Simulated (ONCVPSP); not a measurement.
**N: pseudopotential generation**

Nitrogen (N, Z = 7), core [He], reference valence 2s2 2p2.5 (an ion of charge +0.5), valence charge 5. Computed at this level: ONCV potential, PBE, scalar-relativistic, made with ONCVPSP 4.0.1.

Summary:

- outcome: generated
- cutoffs needed: 30 Ha and 180 Ha (the cutoffs at which the residual kinetic energy of the hardest occupied pseudo-wave falls to 1 and 0.1 mHa per electron)
- ghost test: no bound ghost flagged; no localised positive-energy state flagged (flags above 300 eV left out)
- largest excitation error: +411 meV (all-electron minus pseudo) for 2s2 2p1, out of 4 test configurations
- range over which the phases arctan(r R′/R) at the test radius agree within 0.05 rad (a looser test near the poles than one of phase shifts): s: over the whole range computed; p: over the whole range computed; d: not judged, local potential alone; f: not judged, local potential alone
- hardware: 1 CPU thread, shared host
- wall time: 2.6 s

Notes:

An excitation error of 411 meV in its own tests makes this a poorly transferable potential.

Input:
```
# ATOM AND REFERENCE CONFIGURATION
# atsym  z   nc   nv     iexc    psfile
  N 7.00    1    2        4      upf
#
#   n    l    f
    1    0    2.00
    2    0    2.00
    2    1    2.50
#
# PSEUDOPOTENTIAL AND OPTIMIZATION
# lmax
    1
#
#   l,   rc,      ep,       ncon, nbas, qcut
    0    0.75    0.00    4    8    9.00
    1    2.00    0.00    3    8    6.60
#
# LOCAL POTENTIAL
# lloc, lpopt,  rc(5),   dvloc0
    4    4    0.75    0.00
#
# VANDERBILT-KLEINMAN-BYLANDER PROJECTORs
# l, nproj, debl
    0    2    1.40
    1    2    2.60
#
# MODEL CORE CHARGE
# icmod, fcfact, rcfact
    0    0.00    0.00
#
# LOG DERIVATIVE ANALYSIS
# epsh1, epsh2, depsh
   -2.00    5.00    0.02
#
# OUTPUT GRID
# rlmax, drl
    6.00    0.01
#
# TEST CONFIGURATIONS
# ncnf
    4
# nvcnf
#   n    l    f
    2
    2    0    2.00
    2    1    3.00
#
    2
    2    0    2.00
    2    1    2.00
#
    2
    2    0    2.00
    2    1    1.00
#
    2
    2    0    1.00
    2    1    3.00
#
```

Run as:
```bash
oncvpsp.x < N.dat > N.out
```

Log (extracts):
```
ONCVPSP  (Optimized Norm-Conservinng Vanderbilt PSeudopotential)
scalar-relativistic version 4.0.1

#   n    l    f        energy (Ha)
    1    0    2.00    -1.4424265E+01
    2    0    2.00    -9.2317286E-01
    2    1    2.50    -4.9404580E-01

Reference configufation results
  iterations    24
  all-electron total energy (Ha)   -5.42658563D+01

Begin loop to  construct optimized pseudo wave functions
and semi-local pseudopoentials for all angular momenta

   Wellstate for l =  0  n =  3
     eigenvalue =   0.4768
     asymptotic potential =   0.9768
     half-point radius =  3.0128

Calculating optimized projector #   1

 for l=   0

    Fraction of norm inside rc  0.152773
    Optimizing pswf for qcut=   9.02 a_B^-1,  ecut=  40.66 Ha
    Residual kinetic energy error=  2.57D-04 Ha

    Energy error per electron        Cutoff
         Ha          eV             Ha
         0.01000     0.27211       20.19
         0.00100     0.02721       29.99
         0.00010     0.00272      179.87
         0.00001     0.00027      315.32

Calculating optimized projector #   2

 for l=   0

    Fraction of norm inside rc  0.046079
    Optimizing pswf for qcut=   9.02 a_B^-1,  ecut=  40.66 Ha
    Residual kinetic energy error=  9.37D-04 Ha

    Energy error per electron        Cutoff
         Ha          eV             Ha
         0.01000     0.27211       15.79
         0.00100     0.02721       31.65
         0.00010     0.00272      215.93
         0.00001     0.00027      396.56

   Wellstate for l =  1  n =  4
     eigenvalue =   2.1060
     asymptotic potential =   2.6060
     half-point radius =  3.2542

Calculating optimized projector #   1

 for l=   1

    Fraction of norm inside rc  0.831543
    Optimizing pswf for qcut=   6.59 a_B^-1,  ecut=  21.74 Ha
    Residual kinetic energy error=  1.52D-06 Ha

    Energy error per electron        Cutoff
         Ha          eV             Ha
         0.01000     0.27211       11.80
         0.00100     0.02721       15.25
         0.00010     0.00272       17.87
         0.00001     0.00027       19.83

Calculating optimized projector #   2

 for l=   1

    Fraction of norm inside rc  0.264465
    Optimizing pswf for qcut=   6.59 a_B^-1,  ecut=  21.74 Ha
    Residual kinetic energy error=  4.59D-05 Ha

    Energy error per electron        Cutoff
         Ha          eV             Ha
         0.01000     0.27211       15.06
         0.00100     0.02721       18.20
         0.00010     0.00272       20.80
         0.00001     0.00027       51.51

Construct Vanderbilt / Kleinmman-Bylander projectors

B matrix Hermiticity error, ll=   0
   1   2    5.2053E-05

  Orthonormal projector coefficients  2.1578E+02  6.2027E+00

B matrix Hermiticity error, ll=   1
   1   2   -6.5891E-05

  Orthonormal projector coefficients -1.5374E+00 -9.8150E-01

Pseudoatom total energy   -9.334124

Diagnostic tests using Vanderbilt-Kleinman-Bylander pseudopotentials
  1 or more projectors used as specified by nproj input data

   l    rcore       rmatch      e in        delta e   norm test  slope test

   0   0.7525286   0.7753770  -0.9231729  -0.0000001   1.0000422   1.0000262
   0   0.7525286   0.7753770   0.4768271   0.0000534   1.0002124   1.0002124

   1   2.0072055   2.0681486  -0.4940458  -0.0000128   0.9999993   0.9999821
   1   2.0072055   2.0681486   2.1059542  -0.0000652   1.0000430   1.0000430

 Testing for bound ghosts
   n   l    E NL Schr. Eq   E Basis Diag.   E Cutoff

   1   0       -0.923173       -0.735813    458.54

   2   1       -0.494059       -0.493770     75.14

 Testing for highly-localized positive-energy ghosts
       l    <radius>/rc     E Basis Diag.   E Cutoff

       0        0.565181       80.561664    458.54  WARNING - GHOST(+)

       0        0.789485      164.748466    458.54  WARNING - GHOST(+)

       0        0.401284      289.533406    458.54  WARNING - GHOST(+)

       0        0.668136      479.817388    458.54  WARNING - GHOST(+)

Test configuration 0

   n   l     f        eae           eps        diff
   1   0  2.0000  -14.42426517
   2   0  2.0000   -0.92317286   -0.92317295   -9.33D-08
   2   1  2.5000   -0.49404580   -0.49405864   -1.28D-05

    Total energies and differences
      AE_ref= -5.42658563D+01  AE_tst= -5.42658563D+01  dif=  0.00D+00
      PS_ref= -9.33412426D+00  PS_tst= -9.33412426D+00  dif=  0.00D+00
      PSP excitation error=  0.00D+00

Test configuration 1

   n   l     f        eae           eps        diff
   1   0  2.0000  -14.13822183
   2   0  2.0000   -0.68290674   -0.68251819    3.89D-04
   2   1  3.0000   -0.26054783   -0.26191184   -1.36D-03

    Total energies and differences
      AE_ref= -5.42658563D+01  AE_tst= -5.44530351D+01  dif= -1.87D-01
      PS_ref= -9.33412426D+00  PS_tst= -9.52175646D+00  dif= -1.88D-01
      PSP excitation error=  4.53D-04

Test configuration 2

   n   l     f        eae           eps        diff
   1   0  2.0000  -14.76144207
   2   0  2.0000   -1.19296401   -1.19180032    1.16D-03
   2   1  2.0000   -0.76027961   -0.75585186    4.43D-03

    Total energies and differences
      AE_ref= -5.42658563D+01  AE_tst= -5.39535657D+01  dif=  3.12D-01
      PS_ref= -9.33412426D+00  PS_tst= -9.02277147D+00  dif=  3.11D-01
      PSP excitation error=  9.38D-04

Test configuration 3

   n   l     f        eae           eps        diff
   1   0  2.0000  -15.57681778
   2   0  2.0000   -1.80659260   -1.79507450    1.15D-02
   2   1  1.0000   -1.37852229   -1.35066266    2.79D-02

    Total energies and differences
      AE_ref= -5.42658563D+01  AE_tst= -5.28932188D+01  dif=  1.37D+00
      PS_ref= -9.33412426D+00  PS_tst= -7.97662581D+00  dif=  1.36D+00
      PSP excitation error=  1.51D-02

Test configuration 4

   n   l     f        eae           eps        diff
   1   0  2.0000  -14.76836705
   2   0  1.0000   -1.19709704   -1.20372052   -6.62D-03
   2   1  3.0000   -0.76390853   -0.76732460   -3.42D-03

    Total energies and differences
      AE_ref= -5.42658563D+01  AE_tst= -5.35206244D+01  dif=  7.45D-01
      PS_ref= -9.33412426D+00  PS_tst= -8.58660914D+00  dif=  7.48D-01
      PSP excitation error= -2.28D-03
```

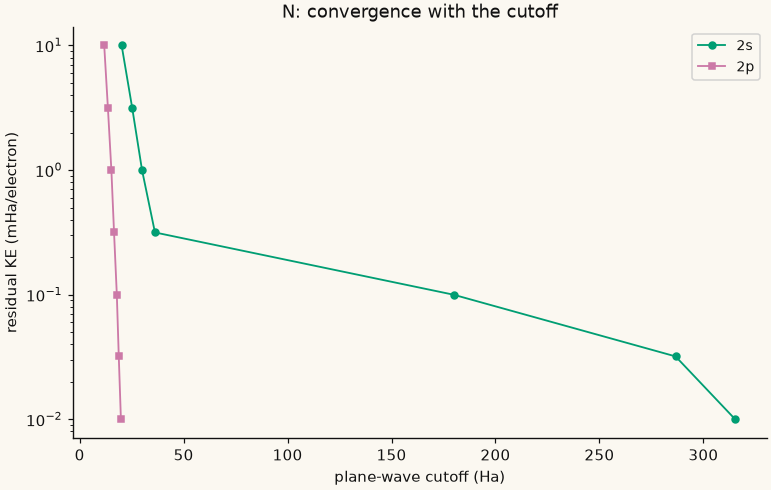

*Residual kinetic energy of the pseudo-waves (the first of each channel, and further valence shells) beyond the plane-wave cutoff, as the generator prints it.*

- Cutoffs for 1 mHa per electron: 2s: 30 Ha; 2p: 15 Ha.
- Cutoffs for the occupied states: 30 Ha for 1 mHa and 180 Ha for 0.1 mHa per electron. The first is set by 2s.
- Hardest wave at 1 mHa per electron: 2s, with rc = 0.75 bohr and qcut = 9 1/bohr. The optimisation minimises, but can't always remove, the kinetic energy above qcut²/2 = 40.5 Ha, and a larger rc would as a rule soften the wave at some cost in transferability.

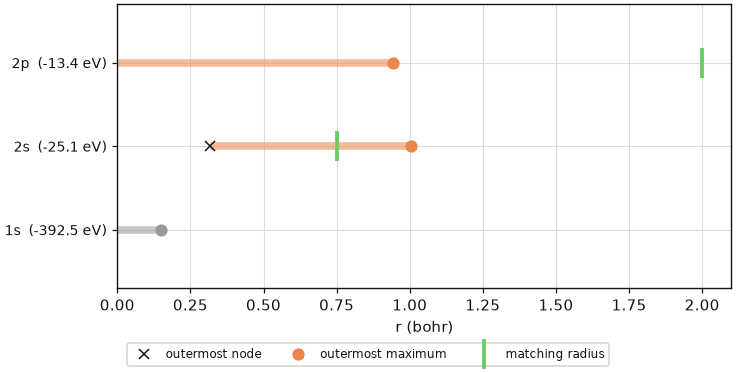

*Outer shells of the all-electron reference atom: each bar runs from the outermost node (or the nucleus) to the outermost maximum of u(r); the tick is the radius chosen for the pseudo-wave. Shells without a tick have no pseudo-wave of their own. Levels, nodes and maxima are from ld1.x, scalar-relativistic.*

- Radii against the shells: 2s: 0.75 bohr, between node and maximum; 2p: 2.00 bohr, outside the maximum.

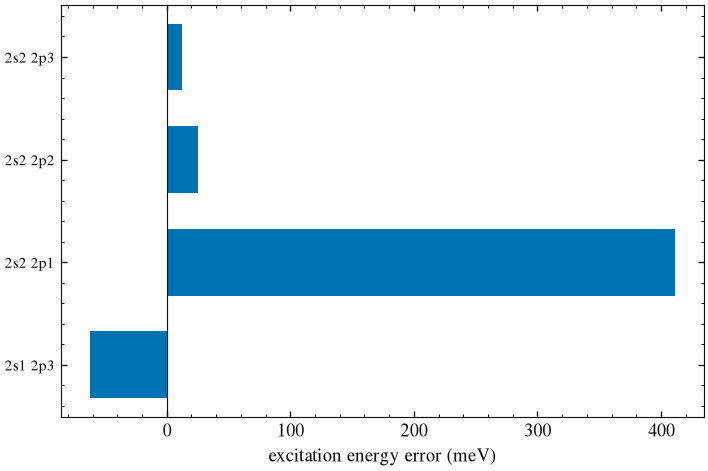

*Errors, all-electron minus pseudo, of the energies of valence configurations relative to the unpolarised reference 2s2 2p2.5.*

- Worst configuration: 2s2 2p1 (charge +2): the error is +411 meV on an all-electron energy of +37.35 eV relative to the reference, or 1.1 %.
- Configurations within 10 meV and within 50 meV: 0 and 2 of 4.
- Errors in meV: 2s2 2p3: +12; 2s2 2p2: +26; 2s2 2p1: +411; 2s1 2p3: -62.

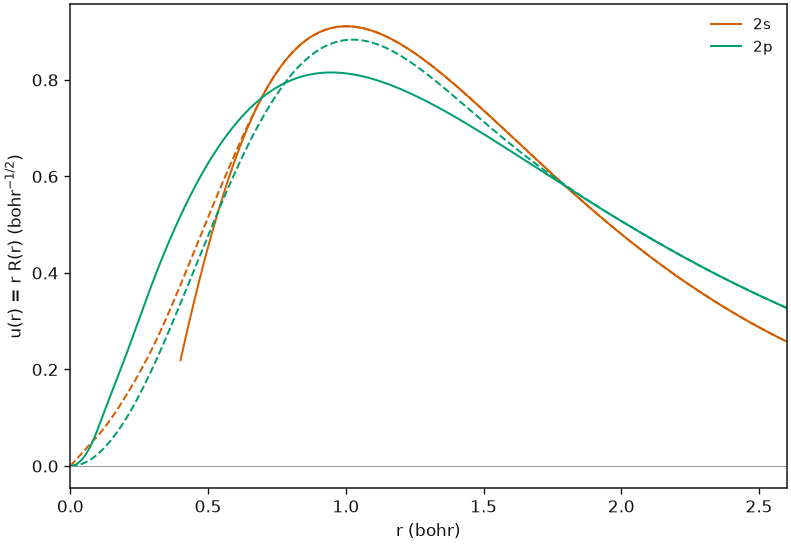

*Pseudo-waves (dashed) against the all-electron radial functions (solid). The innermost oscillations of some all-electron curves aren't drawn. Reference configuration 2s2 2p2.5.*

- Matching radii: 2s at 0.75 bohr; 2p at 2.00 bohr. The curves merge smoothly, so the plot gives these only roughly.
- Nodes of the pseudo-waves: 2s has no node; 2p has no node.
- Cutoffs needed: 30 Ha (loose) and 180 Ha (tight), as the cutoffs at which the residual kinetic energy of the hardest occupied pseudo-wave falls to 1 and 0.1 mHa per electron.
